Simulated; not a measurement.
**Run report: GeH3SF3, molecular dynamics (part 1 of 4)**

System: GeH3SF3.
Method: RKS PBE0-D4/def2-SVP.

It belongs to a series of runs on one base structure; here: dynamics from the highest image of the converged band. Figures and captions count atoms from 1; the log counts them from 0 in places.

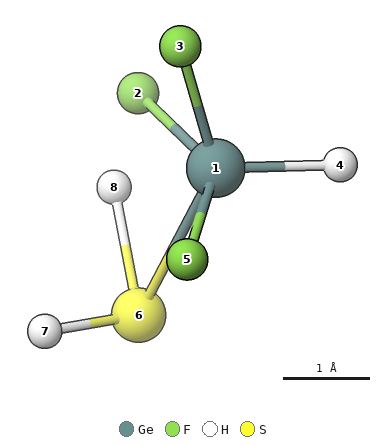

**Figure 1.** The structure as given in the input (ball-and-stick view, seen at an oblique angle; atoms are numbered from 1 in the order of the input). Sticks mark near contacts.

The input
```yaml
crystal:
  periodic: [false, false, false]
  atoms:
    - { symbol: Ge, position_ang: [-0.297829, 0.110304, -0.136387] }
    - { symbol: F, position_ang: [-0.16216, 0.234622, 1.822101] }
    - { symbol: F, position_ang: [1.298005, -0.550296, -0.042505] }
    - { symbol: H, position_ang: [-0.244753, 1.564628, -0.578017] }
    - { symbol: F, position_ang: [-0.824441, -0.992046, -1.375239] }
    - { symbol: S, position_ang: [-2.560074, -0.040421, 0.833363] }
    - { symbol: H, position_ang: [-2.580781, -1.389922, 0.766701] }
    - { symbol: H, position_ang: [-1.357665, 0.084232, 1.847182] }
basis:
  gaussian: { orbitals: def2-SVP }
hamiltonian:
  xc: pbe0
  dispersion: d4
md:
  timestep: 0.5
  n_steps: 200
  ensemble: nve
  temperature: 100.0
  initial_velocities: maxwell_boltzmann
  seed: 5016
```

Hardware: 2 threads of Arm Neoverse V2, 24 GiB of memory available, shared host.

Command:
```bash
dft run input.yaml --threads 2 --pin off --max-ram 3072MiB --backend cpu --events-out ev --progress --plain --runs-dir out
```

Output
```
Engine: dft, aarch64-unknown-linux-gnu
Functional definition: PBE0
  parameter a = 0.25
  parameter kappa = 0.804
  parameter beta = 0.06672455060314922
  exchange = (1 - a)*pbe_x(kappa = kappa, mu = beta*pi^2/3) + a*exact_x
  correlation = pbe_c(beta = beta)
1096 factors; integrals over basis functions are off by at most 2.9e-4 eV
mean field evaluation 1: about -75515.1368 eV, gradient 5.2e1 eV
mean field evaluation 2: about -75508.1274 eV, gradient 8.6e1 eV
mean field evaluation 4: about -75519.2409 eV, gradient 2.4e0 eV
mean field evaluation 8: about -75519.2712 eV, gradient 5.2e-2 eV
mean field -75519.27115937 eV, -2775.2820263065 hartree, gradient 7.9e-5 eV, S^2 0.000000; 0 other end points of the search recorded, 0 dependent functions left out
the calculation of the forces begins
reference -75519.27118166 eV, -2775.2820271254 hartree; 39, 39 occupied and 68, 68 virtual orbitals, 1096 factors
md step     0: t =     0.00 fs  T =   100.0 K  F+E_penalty+E_count = -75519.41497393 eV  E_kin = 0.077556 eV  conserved = -75519.33741793 eV  (26 SCF iters)
these checks for a lower state are left out or cut short: starts, cluster_reference, orbital_swaps, neighbouring_geometries, increment
1096 factors; integrals over basis functions are off by at most 2.9e-4 eV
mean field evaluation 16: about -75519.2529 eV, gradient 4.6e-1 eV
mean field -75519.27068904 eV, -2775.2820090221 hartree, gradient 2.4e-5 eV, S^2 0.000000; 0 other end points of the search recorded, 0 dependent functions left out
the calculation of the forces begins
reference -75519.27071131 eV, -2775.2820098406 hartree; 39, 39 occupied and 68, 68 virtual orbitals, 1096 factors
md step     1: t =     0.50 fs  T =    99.4 K  F+E_penalty+E_count = -75519.41449038 eV  E_kin = 0.077073 eV  conserved = -75519.33741714 eV  (25 SCF iters)
[... from here on the SCF iterations and repeated set-up lines of each step are left out, up to the last step ...]
md step     2: t =     1.00 fs  T =    97.4 K  F+E_penalty+E_count = -75519.41297284 eV  E_kin = 0.075560 eV  conserved = -75519.33741250 eV  (25 SCF iters)
md step     3: t =     1.50 fs  T =    94.2 K  F+E_penalty+E_count = -75519.41049921 eV  E_kin = 0.073095 eV  conserved = -75519.33740470 eV  (25 SCF iters)
md step     4: t =     2.00 fs  T =    90.0 K  F+E_penalty+E_count = -75519.40720013 eV  E_kin = 0.069806 eV  conserved = -75519.33739397 eV  (25 SCF iters)
md step     5: t =     2.50 fs  T =    84.9 K  F+E_penalty+E_count = -75519.40325051 eV  E_kin = 0.065869 eV  conserved = -75519.33738120 eV  (25 SCF iters)
md step     6: t =     3.00 fs  T =    79.3 K  F+E_penalty+E_count = -75519.39885696 eV  E_kin = 0.061490 eV  conserved = -75519.33736725 eV  (25 SCF iters)
md step     7: t =     3.50 fs  T =    73.4 K  F+E_penalty+E_count = -75519.39424482 eV  E_kin = 0.056892 eV  conserved = -75519.33735296 eV  (25 SCF iters)
md step     8: t =     4.00 fs  T =    67.4 K  F+E_penalty+E_count = -75519.38964455 eV  E_kin = 0.052305 eV  conserved = -75519.33733911 eV  (25 SCF iters)
md step     9: t =     4.50 fs  T =    61.8 K  F+E_penalty+E_count = -75519.38527830 eV  E_kin = 0.047952 eV  conserved = -75519.33732647 eV  (25 SCF iters)
md step    10: t =     5.00 fs  T =    56.8 K  F+E_penalty+E_count = -75519.38134706 eV  E_kin = 0.044031 eV  conserved = -75519.33731590 eV  (25 SCF iters)
md step    11: t =     5.50 fs  T =    52.5 K  F+E_penalty+E_count = -75519.37801769 eV  E_kin = 0.040710 eV  conserved = -75519.33730766 eV  (25 SCF iters)
md step    12: t =     6.00 fs  T =    49.1 K  F+E_penalty+E_count = -75519.37541427 eV  E_kin = 0.038111 eV  conserved = -75519.33730343 eV  (24 SCF iters)
md step    13: t =     6.50 fs  T =    46.8 K  F+E_penalty+E_count = -75519.37360592 eV  E_kin = 0.036303 eV  conserved = -75519.33730269 eV  (24 SCF iters)
md step    14: t =     7.00 fs  T =    45.5 K  F+E_penalty+E_count = -75519.37260455 eV  E_kin = 0.035299 eV  conserved = -75519.33730571 eV  (24 SCF iters)
md step    15: t =     7.50 fs  T =    45.2 K  F+E_penalty+E_count = -75519.37236231 eV  E_kin = 0.035050 eV  conserved = -75519.33731226 eV  (24 SCF iters)
md step    16: t =     8.00 fs  T =    45.7 K  F+E_penalty+E_count = -75519.37277527 eV  E_kin = 0.035453 eV  conserved = -75519.33732183 eV  (25 SCF iters)
md step    17: t =     8.50 fs  T =    46.9 K  F+E_penalty+E_count = -75519.37369187 eV  E_kin = 0.036358 eV  conserved = -75519.33733357 eV  (25 SCF iters)
md step    18: t =     9.00 fs  T =    48.5 K  F+E_penalty+E_count = -75519.37492586 eV  E_kin = 0.037579 eV  conserved = -75519.33734648 eV  (25 SCF iters)
md step    19: t =     9.50 fs  T =    50.2 K  F+E_penalty+E_count = -75519.37627283 eV  E_kin = 0.038913 eV  conserved = -75519.33735937 eV  (24 SCF iters)
md step    20: t =    10.00 fs  T =    51.8 K  F+E_penalty+E_count = -75519.37752871 eV  E_kin = 0.040158 eV  conserved = -75519.33737102 eV  (28 SCF iters)
md step    21: t =    10.50 fs  T =    53.0 K  F+E_penalty+E_count = -75519.37850863 eV  E_kin = 0.041128 eV  conserved = -75519.33738043 eV  (25 SCF iters)
md step    22: t =    11.00 fs  T =    53.7 K  F+E_penalty+E_count = -75519.37906358 eV  E_kin = 0.041677 eV  conserved = -75519.33738674 eV  (25 SCF iters)
md step    23: t =    11.50 fs  T =    53.8 K  F+E_penalty+E_count = -75519.37909377 eV  E_kin = 0.041704 eV  conserved = -75519.33738946 eV  (25 SCF iters)
md step    24: t =    12.00 fs  T =    53.1 K  F+E_penalty+E_count = -75519.37855666 eV  E_kin = 0.041168 eV  conserved = -75519.33738836 eV  (25 SCF iters)
md step    25: t =    12.50 fs  T =    51.7 K  F+E_penalty+E_count = -75519.37746930 eV  E_kin = 0.040086 eV  conserved = -75519.33738357 eV  (25 SCF iters)
md step    26: t =    13.00 fs  T =    49.7 K  F+E_penalty+E_count = -75519.37590528 eV  E_kin = 0.038529 eV  conserved = -75519.33737596 eV  (25 SCF iters)
md step    27: t =    13.50 fs  T =    47.2 K  F+E_penalty+E_count = -75519.37398497 eV  E_kin = 0.036619 eV  conserved = -75519.33736607 eV  (25 SCF iters)
md step    28: t =    14.00 fs  T =    44.5 K  F+E_penalty+E_count = -75519.37186402 eV  E_kin = 0.034509 eV  conserved = -75519.33735502 eV  (25 SCF iters)
md step    29: t =    14.50 fs  T =    41.7 K  F+E_penalty+E_count = -75519.36971784 eV  E_kin = 0.032374 eV  conserved = -75519.33734366 eV  (25 SCF iters)
md step    30: t =    15.00 fs  T =    39.2 K  F+E_penalty+E_count = -75519.36772667 eV  E_kin = 0.030394 eV  conserved = -75519.33733289 eV  (25 SCF iters)
md step    31: t =    15.50 fs  T =    37.1 K  F+E_penalty+E_count = -75519.36606109 eV  E_kin = 0.028738 eV  conserved = -75519.33732358 eV  (25 SCF iters)
md step    32: t =    16.00 fs  T =    35.5 K  F+E_penalty+E_count = -75519.36486949 eV  E_kin = 0.027553 eV  conserved = -75519.33731643 eV  (25 SCF iters)
md step    33: t =    16.50 fs  T =    34.8 K  F+E_penalty+E_count = -75519.36426745 eV  E_kin = 0.026956 eV  conserved = -75519.33731168 eV  (25 SCF iters)
md step    34: t =    17.00 fs  T =    34.8 K  F+E_penalty+E_count = -75519.36433091 eV  E_kin = 0.027021 eV  conserved = -75519.33730975 eV  (25 SCF iters)
md step    35: t =    17.50 fs  T =    35.8 K  F+E_penalty+E_count = -75519.36509072 eV  E_kin = 0.027780 eV  conserved = -75519.33731087 eV  (25 SCF iters)
md step    36: t =    18.00 fs  T =    37.7 K  F+E_penalty+E_count = -75519.36653003 eV  E_kin = 0.029215 eV  conserved = -75519.33731494 eV  (25 SCF iters)
md step    37: t =    18.50 fs  T =    40.3 K  F+E_penalty+E_count = -75519.36858522 eV  E_kin = 0.031263 eV  conserved = -75519.33732237 eV  (25 SCF iters)
md step    38: t =    19.00 fs  T =    43.6 K  F+E_penalty+E_count = -75519.37114646 eV  E_kin = 0.033815 eV  conserved = -75519.33733170 eV  (25 SCF iters)
md step    39: t =    19.50 fs  T =    47.4 K  F+E_penalty+E_count = -75519.37406705 eV  E_kin = 0.036724 eV  conserved = -75519.33734290 eV  (25 SCF iters)
md step    40: t =    20.00 fs  T =    51.3 K  F+E_penalty+E_count = -75519.37717033 eV  E_kin = 0.039815 eV  conserved = -75519.33735520 eV  (25 SCF iters)
md step    41: t =    20.50 fs  T =    55.3 K  F+E_penalty+E_count = -75519.38026252 eV  E_kin = 0.042895 eV  conserved = -75519.33736774 eV  (25 SCF iters)
md step    42: t =    21.00 fs  T =    59.0 K  F+E_penalty+E_count = -75519.38314718 eV  E_kin = 0.045768 eV  conserved = -75519.33737948 eV  (25 SCF iters)
md step    43: t =    21.50 fs  T =    62.2 K  F+E_penalty+E_count = -75519.38564130 eV  E_kin = 0.048252 eV  conserved = -75519.33738940 eV  (27 SCF iters)
md step    44: t =    22.00 fs  T =    64.7 K  F+E_penalty+E_count = -75519.38759143 eV  E_kin = 0.050195 eV  conserved = -75519.33739658 eV  (24 SCF iters)
md step    45: t =    22.50 fs  T =    66.4 K  F+E_penalty+E_count = -75519.38888806 eV  E_kin = 0.051488 eV  conserved = -75519.33740033 eV  (31 SCF iters)
md step    46: t =    23.00 fs  T =    67.1 K  F+E_penalty+E_count = -75519.38947629 eV  E_kin = 0.052077 eV  conserved = -75519.33739979 eV  (31 SCF iters)
md step    47: t =    23.50 fs  T =    67.0 K  F+E_penalty+E_count = -75519.38936408 eV  E_kin = 0.051968 eV  conserved = -75519.33739587 eV  (31 SCF iters)
md step    48: t =    24.00 fs  T =    66.1 K  F+E_penalty+E_count = -75519.38862005 eV  E_kin = 0.051232 eV  conserved = -75519.33738839 eV  (31 SCF iters)
md step    49: t =    24.50 fs  T =    64.5 K  F+E_penalty+E_count = -75519.38736986 eV  E_kin = 0.049992 eV  conserved = -75519.33737807 eV  (31 SCF iters)
md step    50: t =    25.00 fs  T =    62.4 K  F+E_penalty+E_count = -75519.38578479 eV  E_kin = 0.048419 eV  conserved = -75519.33736589 eV  (31 SCF iters)
md step    51: t =    25.50 fs  T =    60.2 K  F+E_penalty+E_count = -75519.38406641 eV  E_kin = 0.046714 eV  conserved = -75519.33735288 eV  (31 SCF iters)
md step    52: t =    26.00 fs  T =    58.1 K  F+E_penalty+E_count = -75519.38242905 eV  E_kin = 0.045089 eV  conserved = -75519.33734019 eV  (31 SCF iters)
md step    53: t =    26.50 fs  T =    56.4 K  F+E_penalty+E_count = -75519.38108166 eV  E_kin = 0.043753 eV  conserved = -75519.33732887 eV  (31 SCF iters)
md step    54: t =    27.00 fs  T =    55.3 K  F+E_penalty+E_count = -75519.38021129 eV  E_kin = 0.042892 eV  conserved = -75519.33731974 eV  (25 SCF iters)
md step    55: t =    27.50 fs  T =    55.0 K  F+E_penalty+E_count = -75519.37996961 eV  E_kin = 0.042656 eV  conserved = -75519.33731336 eV  (25 SCF iters)
md step    56: t =    28.00 fs  T =    55.6 K  F+E_penalty+E_count = -75519.38046369 eV  E_kin = 0.043153 eV  conserved = -75519.33731036 eV  (24 SCF iters)
md step    57: t =    28.50 fs  T =    57.3 K  F+E_penalty+E_count = -75519.38174927 eV  E_kin = 0.044439 eV  conserved = -75519.33731027 eV  (25 SCF iters)
md step    58: t =    29.00 fs  T =    60.0 K  F+E_penalty+E_count = -75519.38383078 eV  E_kin = 0.046517 eV  conserved = -75519.33731331 eV  (25 SCF iters)
md step    59: t =    29.50 fs  T =    63.6 K  F+E_penalty+E_count = -75519.38666143 eV  E_kin = 0.049342 eV  conserved = -75519.33731907 eV  (25 SCF iters)
md step    60: t =    30.00 fs  T =    68.1 K  F+E_penalty+E_count = -75519.39014839 eV  E_kin = 0.052821 eV  conserved = -75519.33732738 eV  (25 SCF iters)
md step    61: t =    30.50 fs  T =    73.3 K  F+E_penalty+E_count = -75519.39415901 eV  E_kin = 0.056821 eV  conserved = -75519.33733752 eV  (31 SCF iters)
md step    62: t =    31.00 fs  T =    78.9 K  F+E_penalty+E_count = -75519.39853103 eV  E_kin = 0.061182 eV  conserved = -75519.33734868 eV  (31 SCF iters)
md step    63: t =    31.50 fs  T =    84.7 K  F+E_penalty+E_count = -75519.40308513 eV  E_kin = 0.065725 eV  conserved = -75519.33735974 eV  (27 SCF iters)
md step    64: t =    32.00 fs  T =    90.6 K  F+E_penalty+E_count = -75519.40764115 eV  E_kin = 0.070271 eV  conserved = -75519.33736997 eV  (31 SCF iters)
md step    65: t =    32.50 fs  T =    96.3 K  F+E_penalty+E_count = -75519.41203480 eV  E_kin = 0.074657 eV  conserved = -75519.33737799 eV  (31 SCF iters)
md step    66: t =    33.00 fs  T =   101.5 K  F+E_penalty+E_count = -75519.41613725 eV  E_kin = 0.078755 eV  conserved = -75519.33738267 eV  (31 SCF iters)
md step    67: t =    33.50 fs  T =   106.4 K  F+E_penalty+E_count = -75519.41987249 eV  E_kin = 0.082489 eV  conserved = -75519.33738311 eV  (31 SCF iters)
md step    68: t =    34.00 fs  T =   110.7 K  F+E_penalty+E_count = -75519.42323126 eV  E_kin = 0.085852 eV  conserved = -75519.33737898 eV  (31 SCF iters)
md step    69: t =    34.50 fs  T =   114.6 K  F+E_penalty+E_count = -75519.42627769 eV  E_kin = 0.088908 eV  conserved = -75519.33736979 eV  (31 SCF iters)
md step    70: t =    35.00 fs  T =   118.4 K  F+E_penalty+E_count = -75519.42914996 eV  E_kin = 0.091793 eV  conserved = -75519.33735698 eV  (30 SCF iters)
md step    71: t =    35.50 fs  T =   122.1 K  F+E_penalty+E_count = -75519.43204666 eV  E_kin = 0.094704 eV  conserved = -75519.33734219 eV  (30 SCF iters)
md step    72: t =    36.00 fs  T =   126.2 K  F+E_penalty+E_count = -75519.43520333 eV  E_kin = 0.097877 eV  conserved = -75519.33732667 eV  (31 SCF iters)
md step    73: t =    36.50 fs  T =   130.9 K  F+E_penalty+E_count = -75519.43886108 eV  E_kin = 0.101548 eV  conserved = -75519.33731345 eV  (31 SCF iters)
md step    74: t =    37.00 fs  T =   136.6 K  F+E_penalty+E_count = -75519.44322332 eV  E_kin = 0.105918 eV  conserved = -75519.33730578 eV  (31 SCF iters)
md step    75: t =    37.50 fs  T =   143.3 K  F+E_penalty+E_count = -75519.44840994 eV  E_kin = 0.111104 eV  conserved = -75519.33730642 eV  (31 SCF iters)
md step    76: t =    38.00 fs  T =   151.0 K  F+E_penalty+E_count = -75519.45441571 eV  E_kin = 0.117098 eV  conserved = -75519.33731731 eV  (31 SCF iters)
md step    77: t =    38.50 fs  T =   159.6 K  F+E_penalty+E_count = -75519.46108322 eV  E_kin = 0.123745 eV  conserved = -75519.33733867 eV  (31 SCF iters)
md step    78: t =    39.00 fs  T =   168.6 K  F+E_penalty+E_count = -75519.46810442 eV  E_kin = 0.130737 eV  conserved = -75519.33736773 eV  (31 SCF iters)
md step    79: t =    39.50 fs  T =   177.5 K  F+E_penalty+E_count = -75519.47506600 eV  E_kin = 0.137668 eV  conserved = -75519.33739841 eV  (31 SCF iters)
md step    80: t =    40.00 fs  T =   185.8 K  F+E_penalty+E_count = -75519.48154638 eV  E_kin = 0.144125 eV  conserved = -75519.33742140 eV  (31 SCF iters)
md step    81: t =    40.50 fs  T =   193.2 K  F+E_penalty+E_count = -75519.48725749 eV  E_kin = 0.149831 eV  conserved = -75519.33742669 eV  (28 SCF iters)
md step    82: t =    41.00 fs  T =   199.6 K  F+E_penalty+E_count = -75519.49219405 eV  E_kin = 0.154787 eV  conserved = -75519.33740739 eV  (31 SCF iters)
md step    83: t =    41.50 fs  T =   205.5 K  F+E_penalty+E_count = -75519.49672569 eV  E_kin = 0.159360 eV  conserved = -75519.33736544 eV  (31 SCF iters)
md step    84: t =    42.00 fs  T =   211.8 K  F+E_penalty+E_count = -75519.50155400 eV  E_kin = 0.164240 eV  conserved = -75519.33731411 eV  (30 SCF iters)
md step    85: t =    42.50 fs  T =   219.5 K  F+E_penalty+E_count = -75519.50749905 eV  E_kin = 0.170224 eV  conserved = -75519.33727499 eV  (24 SCF iters)
md step    86: t =    43.00 fs  T =   229.4 K  F+E_penalty+E_count = -75519.51516934 eV  E_kin = 0.177901 eV  conserved = -75519.33726800 eV  (25 SCF iters)
md step    87: t =    43.50 fs  T =   241.6 K  F+E_penalty+E_count = -75519.52466471 eV  E_kin = 0.187364 eV  conserved = -75519.33730024 eV  (24 SCF iters)
md step    88: t =    44.00 fs  T =   255.5 K  F+E_penalty+E_count = -75519.53547801 eV  E_kin = 0.198118 eV  conserved = -75519.33736048 eV  (24 SCF iters)
md step    89: t =    44.50 fs  T =   269.8 K  F+E_penalty+E_count = -75519.54666594 eV  E_kin = 0.209240 eV  conserved = -75519.33742584 eV  (25 SCF iters)
md step    90: t =    45.00 fs  T =   283.3 K  F+E_penalty+E_count = -75519.55720162 eV  E_kin = 0.219729 eV  conserved = -75519.33747253 eV  (31 SCF iters)
md step    91: t =    45.50 fs  T =   295.1 K  F+E_penalty+E_count = -75519.56633663 eV  E_kin = 0.228849 eV  conserved = -75519.33748729 eV  (31 SCF iters)
md step    92: t =    46.00 fs  T =   304.7 K  F+E_penalty+E_count = -75519.57381497 eV  E_kin = 0.236345 eV  conserved = -75519.33746964 eV  (31 SCF iters)
md step    93: t =    46.50 fs  T =   312.6 K  F+E_penalty+E_count = -75519.57988987 eV  E_kin = 0.242461 eV  conserved = -75519.33742926 eV  (31 SCF iters)
md step    94: t =    47.00 fs  T =   319.5 K  F+E_penalty+E_count = -75519.58518214 eV  E_kin = 0.247803 eV  conserved = -75519.33737940 eV  (24 SCF iters)
md step    95: t =    47.50 fs  T =   326.4 K  F+E_penalty+E_count = -75519.59046643 eV  E_kin = 0.253132 eV  conserved = -75519.33733424 eV  (25 SCF iters)
md step    96: t =    48.00 fs  T =   334.1 K  F+E_penalty+E_count = -75519.59645181 eV  E_kin = 0.259148 eV  conserved = -75519.33730426 eV  (25 SCF iters)
md step    97: t =    48.50 fs  T =   343.4 K  F+E_penalty+E_count = -75519.60360849 eV  E_kin = 0.266312 eV  conserved = -75519.33729645 eV  (25 SCF iters)
md step    98: t =    49.00 fs  T =   354.3 K  F+E_penalty+E_count = -75519.61205550 eV  E_kin = 0.274743 eV  conserved = -75519.33731298 eV  (25 SCF iters)
md step    99: t =    49.50 fs  T =   366.4 K  F+E_penalty+E_count = -75519.62152205 eV  E_kin = 0.284170 eV  conserved = -75519.33735212 eV  (31 SCF iters)
md step   100: t =    50.00 fs  T =   379.1 K  F+E_penalty+E_count = -75519.63138580 eV  E_kin = 0.293980 eV  conserved = -75519.33740614 eV  (31 SCF iters)
md step   101: t =    50.50 fs  T =   391.1 K  F+E_penalty+E_count = -75519.64080159 eV  E_kin = 0.303340 eV  conserved = -75519.33746143 eV  (31 SCF iters)
md step   102: t =    51.00 fs  T =   401.5 K  F+E_penalty+E_count = -75519.64891985 eV  E_kin = 0.311420 eV  conserved = -75519.33750011 eV  (28 SCF iters)
md step   103: t =    51.50 fs  T =   409.6 K  F+E_penalty+E_count = -75519.65516601 eV  E_kin = 0.317661 eV  conserved = -75519.33750452 eV  (31 SCF iters)
md step   104: t =    52.00 fs  T =   415.2 K  F+E_penalty+E_count = -75519.65950482 eV  E_kin = 0.322039 eV  conserved = -75519.33746625 eV  (31 SCF iters)
md step   105: t =    52.50 fs  T =   419.3 K  F+E_penalty+E_count = -75519.66255980 eV  E_kin = 0.325166 eV  conserved = -75519.33739386 eV  (31 SCF iters)
md step   106: t =    53.00 fs  T =   423.1 K  F+E_penalty+E_count = -75519.66546816 eV  E_kin = 0.328153 eV  conserved = -75519.33731467 eV  (31 SCF iters)
md step   107: t =    53.50 fs  T =   428.3 K  F+E_penalty+E_count = -75519.66945420 eV  E_kin = 0.332190 eV  conserved = -75519.33726455 eV  (30 SCF iters)
md step   108: t =    54.00 fs  T =   435.8 K  F+E_penalty+E_count = -75519.67528592 eV  E_kin = 0.338018 eV  conserved = -75519.33726806 eV  (25 SCF iters)
md step   109: t =    54.50 fs  T =   445.6 K  F+E_penalty+E_count = -75519.68290939 eV  E_kin = 0.345587 eV  conserved = -75519.33732235 eV  (25 SCF iters)
```

Time and hardware: the PBE0-D4/def2-SVP dynamics run behind this (8 atoms in its input) needed 9.1 min of wall time on 2 threads of Arm Neoverse V2. The machine was shared with other jobs. The program was a development build.
